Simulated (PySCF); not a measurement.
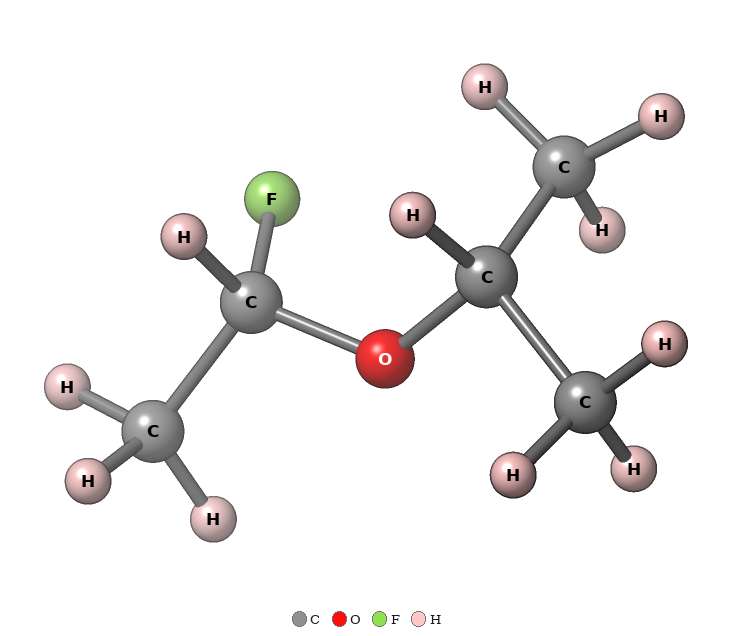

Orthographic view. Atoms fade into the background with distance from the viewer. Geometry: a frame of a GFN2-xTB molecular-dynamics simulation, not a minimum.

### Give the standard InChI.

InChI=1S/C5H11FO/c1-4(2)7-5(3)6/h4-5H,1-3H3/t5-/m1/s1

Timing: the PBE0/pcSseg-1 NMR shielding run behind this (18 atoms in its input) needed 60 s of wall time on one thread (processor not recorded).
